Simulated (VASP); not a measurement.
**How biaxial strain in the (001) plane changes HfN (Fm-3m)**

Wanted: the elastic response of HfN to biaxial strain in the (001) plane, with a fit that predicts a row left out.

Calculated with VASP 6.6.1; PBEsol; plane waves and PAW (Hf_sv_GW, N); cell typed or built by script, in the first sound run; inputs show where later runs differ.

## 1. The structure

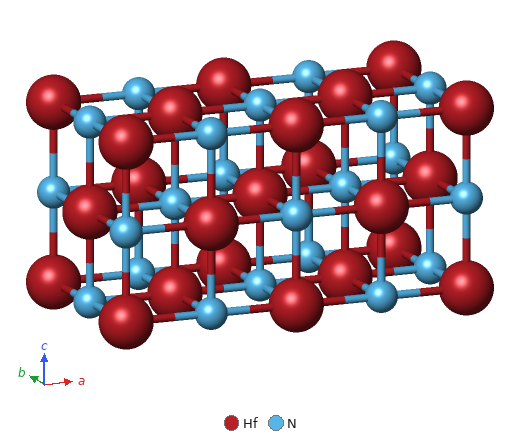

Start, viewed slightly off an axis; hafnium red, nitrogen blue. 2×1×1 cells are drawn. This picture shows the conventional cell, with its axes. Some periodic images of atoms are drawn too.

As a file:

```cif
data_structure
_symmetry_space_group_name_H-M 'Fm-3m'
_symmetry_Int_Tables_number 225
_cell_length_a 4.5200
_cell_length_b 4.5200
_cell_length_c 4.5200
_cell_angle_alpha 90.000
_cell_angle_beta 90.000
_cell_angle_gamma 90.000
_cell_volume 92.35
loop_
_atom_site_label
_atom_site_type_symbol
_atom_site_symmetry_multiplicity
_atom_site_Wyckoff_symbol
_atom_site_fract_x
_atom_site_fract_y
_atom_site_fract_z
_atom_site_occupancy
Hf1 Hf 4 a 0.00000 0.00000 0.00000 1
N1 N 4 b 0.50000 0.00000 0.00000 1
```

## 2. Relax the crystal, PBEsol

The series starts from the cell that this level prefers, so that zero strain is near zero stress.

This step took 2 runs in a row; the last is shown.

Level: PBEsol; plane waves and PAW (Hf_sv_GW, N); cell typed or built by script.

Input file INCAR:

```
SYSTEM = HfN
PREC = Accurate
ENCUT = 600
EDIFF = 1E-07
NELM = 120
ISMEAR = 1
SIGMA = 0.15
LREAL = .FALSE.
ALGO = Normal
GGA = PS
NBANDS = 14
LASPH = .TRUE.
LORBIT = 11
LWAVE = .FALSE.
LCHARG = .FALSE.
KPAR = 8
IBRION = 2
NSW = 40
ISIF = 3
EDIFFG = -0.005
POTIM = 0.4
```

Input file POSCAR:

```
HfN
1.0
    0.0000000000      2.2511337631      2.2511337631
    2.2511337631      0.0000000000      2.2511337631
    2.2511337631      2.2511337631      0.0000000000
Hf N
1 1
Direct
    0.0000000000      0.0000000000      0.0000000000
    0.5000000000      0.5000000000      0.5000000000
```

Input file KPOINTS:

```
Automatic mesh
0
Gamma
19 19 19
0 0 0
```

The projector-augmented-wave data sets are Hf_sv_GW and N (PBE family, release 64).

Launch:

```console
> mpirun -np 8 vasp_std
```

The log of the run:

```text
[banner, memory and clock lines left out]
running    8 mpi-ranks, on    1 nodes
[...]
|                                                                             |
|           W    W    AA    RRRRR   N    N  II  N    N   GGGG   !!!           |
|           W    W   A  A   R    R  NN   N  II  NN   N  G    G  !!!           |
|           W    W  A    A  R    R  N N  N  II  N N  N  G       !!!           |
|           W WW W  AAAAAA  RRRRR   N  N N  II  N  N N  G  GGG   !            |
|           WW  WW  A    A  R   R   N   NN  II  N   NN  G    G                |
|           W    W  A    A  R    R  N    N  II  N    N   GGGG   !!!           |
|                                                                             |
|     For optimal performance we recommend to set                             |
|       NCORE = 2 up to number-of-cores-per-socket                            |
|     NCORE specifies how many cores store one orbital (NPAR=cpu/NCORE).      |
|     This setting can greatly improve the performance of VASP for DFT.       |
[...]
|     You enforced a specific xc type in the INCAR file but a different       |
|     [... a line on the potential file left out ...]
|     I HOPE YOU KNOW WHAT YOU ARE DOING!                                     |
|                                                                             |

 LDA part: xc-table for (Slater+PW92), standard interpolation
 POSCAR, INCAR and KPOINTS ok, starting setup
[...]
entering main loop
       N       E                     dE             d eps       ncg     rms          rms(c)
DAV:   1     0.101925095367E+03    0.10193E+03   -0.10368E+04  6160   0.132E+03
DAV:   2    -0.249554732307E+02   -0.12688E+03   -0.11851E+03  8430   0.320E+02
DAV:   3    -0.295032725991E+02   -0.45478E+01   -0.45111E+01  7480   0.634E+01
DAV:   4    -0.295183506845E+02   -0.15078E-01   -0.15074E-01  7048   0.413E+00
[...]
DAV:  13    -0.257565045956E+02    0.34396E-06   -0.67342E-06  7684   0.218E-02    0.225E-02
DAV:  14    -0.257565037428E+02    0.85274E-06   -0.17187E-06  7276   0.118E-02    0.124E-02
DAV:  15    -0.257565037436E+02   -0.75556E-09   -0.82054E-08  3344   0.260E-03
   1 F= -.25756504E+02 E0= -.25756683E+02  d E =-.257565E+02
[...]
reached required accuracy - stopping structural energy minimisation
```

Wall time 21 s (8 MPI ranks of Intel Xeon Platinum 8559C (Emerald Rapids), shared host); peak memory 1.9 GiB.

Lines that name or quote the potential files are left out of all logs, and their timing lines are given in words.

Parts of OUTCAR (step 2):

```text
  Total       -0.0012375     -0.0012375     -0.0012375      0.0000000     -0.0000000      0.0000000
  in kB       -0.0869026     -0.0869026     -0.0869026      0.0000000     -0.0000000      0.0000000
  external PRESSURE =      -0.0869026 kB  Pullay stress =       0.0000000 kB

 POSITION                                       TOTAL-FORCE (eV/Angst)
 -----------------------------------------------------------------------------------
      0.00000      0.00000      0.00000         0.000000      0.000000      0.000000
      2.25113      2.25113      2.25113         0.000000     -0.000000     -0.000000
 -----------------------------------------------------------------------------------
    total drift:                                0.000000      0.000000      0.000000

  FREE ENERGIE OF THE ION-ELECTRON SYSTEM (eV)
  ---------------------------------------------------
  free  energy   TOTEN  =       -25.7565037436 eV

  energy  without entropy=      -25.7570402839  energy(sigma->0) =      -25.75668259

 reached required accuracy - stopping structural energy minimisation

[... 3 further parts left out ...]
[key lines of the parts left out:]
E-fermi :  12.1055
```

Numbers from this step:

```
energy(sigma→0) of the program : -25.7567 eV
stress, compression positive   : xx, yy, zz -0.01, -0.01, -0.01 GPa
volume                         : 22.816 Å³
ionic steps                    : 1
```

## 3. Strain along the normal, PBEsol

One member in full: the plane is strained by -1 %, and the strain along the normal is moved by secant steps until the normal stress is under 0.012 GPa or five steps are spent; the atoms relax at each step.

This step took 3 runs, each at a new trial strain with the atoms of the one before; the last is shown.

Level: PBEsol; plane waves and PAW (Hf_sv_GW, N); cell typed or built by script.

INCAR: that of step 2 with these lines changed.

```diff
@@ -15,7 +15,7 @@
 LCHARG = .FALSE.
-KPAR = 8
-IBRION = 2
-NSW = 40
-ISIF = 3
-EDIFFG = -0.005
-POTIM = 0.4
+KPAR = 2
+IBRION = 1
+NSW = 25
+ISIF = 2
+EDIFFG = -0.004
+POTIM = 0.3
```

Input file POSCAR:

```
HfN
1.0
    0.0000000000      2.2286224250      2.2583308360
    2.2286224250      0.0000000000      2.2583308360
    2.2286224250      2.2286224250      0.0000000000
Hf N
1 1
Direct
    0.0000000000      0.0000000000      0.0000000000
    0.5000000000      0.5000000000      0.5000000000
```

KPOINTS is that of step 2.

Launch:

```console
> mpirun -np 2 vasp_std
```

The log of the run:

```text
[banner, memory and clock lines left out]
running    2 mpi-ranks, on    1 nodes
[...]
[... a notice as in an earlier step ...]

 LDA part: xc-table for (Slater+PW92), standard interpolation
 POSCAR, INCAR and KPOINTS ok, starting setup
[...]
entering main loop
       N       E                     dE             d eps       ncg     rms          rms(c)
DAV:   1     0.982361430728E+02    0.98236E+02   -0.10348E+04 15416   0.132E+03
DAV:   2    -0.251226085761E+02   -0.12336E+03   -0.11539E+03 20780   0.319E+02
DAV:   3    -0.294811449792E+02   -0.43585E+01   -0.43197E+01 19072   0.621E+01
DAV:   4    -0.294952898378E+02   -0.14145E-01   -0.14142E-01 17104   0.404E+00
[...]
DAV:  13    -0.257449383938E+02    0.47735E-06   -0.68262E-06 19522   0.217E-02    0.238E-02
DAV:  14    -0.257449376279E+02    0.76597E-06   -0.15398E-06 18346   0.112E-02    0.100E-02
DAV:  15    -0.257449376276E+02    0.26034E-09   -0.69333E-08  8294   0.242E-03
   1 F= -.25744938E+02 E0= -.25745105E+02  d E =-.257449E+02
 BRION: g(F)=  0.937E-60 g(S)=  0.000E+00
 reached required accuracy - stopping structural energy minimisation
```

It took 1.7 min on 2 MPI ranks; peak memory 0.72 GiB.

From OUTCAR (step 3):

```text
  Total        1.1043801      1.1043801     -0.0001808      0.0000000      0.0000000      0.0000000
  in kB       78.8748583     78.8748583     -0.0129103      0.0000000      0.0000000      0.0000000
  external PRESSURE =      52.5789355 kB  Pullay stress =       0.0000000 kB

 POSITION                                       TOTAL-FORCE (eV/Angst)
 -----------------------------------------------------------------------------------
      0.00000      0.00000      0.00000         0.000000     -0.000000      0.000000
      2.22862      2.22862      2.25833        -0.000000      0.000000      0.000000
 -----------------------------------------------------------------------------------
    total drift:                                0.000000      0.000000      0.000000

  FREE ENERGIE OF THE ION-ELECTRON SYSTEM (eV)
  ---------------------------------------------------
  free  energy   TOTEN  =       -25.7449376276 eV

  energy  without entropy=      -25.7454400851  energy(sigma->0) =      -25.74510511

[... 1 part as in an earlier step ...]

[... 3 further parts left out ...]
[key lines of the parts left out:]
E-fermi :  12.3309
```

Numbers from this step:

```
energy(sigma→0) of the program : -25.7451 eV
stress, compression positive   : xx, yy, zz 7.89, 7.89, 0.00 GPa
ionic steps                    : 1
```

## 4. All members

The other members went through these steps as far as the tables show, with the same cutoff and, step by step, the same mesh; 25 runs are not shown. The session took 1.8 core hours (wall time by ranks) on a shared machine.

```
in-plane strain (%)  strain along the normal (%)  in-plane stress, tension positive (GPa)  energy above the unstrained row (meV/atom)
             -2.000                        0.668                                  -16.767                                      23.477
             -1.500                        0.486                                  -12.220                                      13.076
             -1.000                        0.320                                   -7.887                                       5.789
             -0.500                        0.160                                   -3.803                                       1.492
                  0                        0.000                                    0.009                                       0.000
              0.500                       -0.166                                    3.559                                       1.116
              1.000                       -0.330                                        ?                                           ?
              1.500                       -0.493                                    9.971                                      10.574
              2.000                       -0.660                                   12.834                                      18.666
```

## 5. A fit to the known rows

Fitting a parabola to the 8 known rows (e: strain in %) gives stress = − 0.4935 e² + 7.397 e + 2.43e-4 in GPa; the residuals are 0.013 GPa r.m.s.

At e = 1 this predicts 6.904 GPa.

## 6. The withheld row

The calculation gives 6.877 GPa, so the prediction is 0.027 GPa too high, more than twice the residual of the fit.

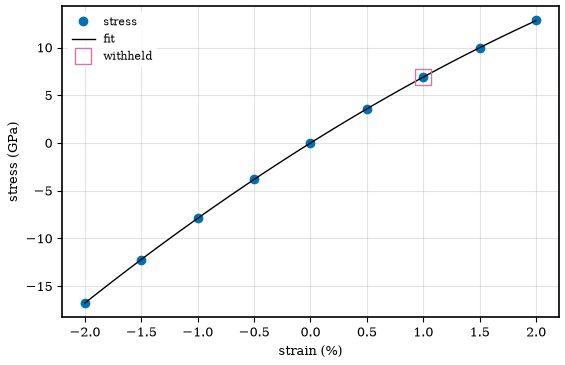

The rows, the fit and the withheld row.

Slopes at zero strain, from cubics through all rows: strain ratio -0.322, stress over strain 738 GPa.

## 7. Summary of results

| Item | Value |
| --- | --- |
| error of the predicted stress | 0.027 GPa |
| ratio of normal to in-plane strain | -0.322 |
| biaxial modulus | 738 GPa |

**Reading.** As a check, the curvature of the energy gives 736 GPa for the same modulus (energy per volume = M × strain²), 0 % from the slope of the stress. The energy also has a linear term worth 0.24 GPa that the stress column lacks, a mark of the finite basis or of the smearing. These are static values: temperature and zero-point motion are left out. In a metal the slopes also depend on mesh and smearing, which were held through the series.

[Lines on the potential files, build, host, timing and source positions are cut from VASP's logs without a mark.]

[Logs are printed without paths, hosts, clocks, repeated set-up lines and the standing remarks that a program may print on its own settings, such as how far it seeks lower states.]

[Hosts, paths, dates, database ids (printed as entryN), source tags and the programs' standing remarks are cut or masked in the printed files.]

[In band tables of VASP the shares of atoms and orbitals are scaled to a sum of 1 inside the atoms' spheres.]
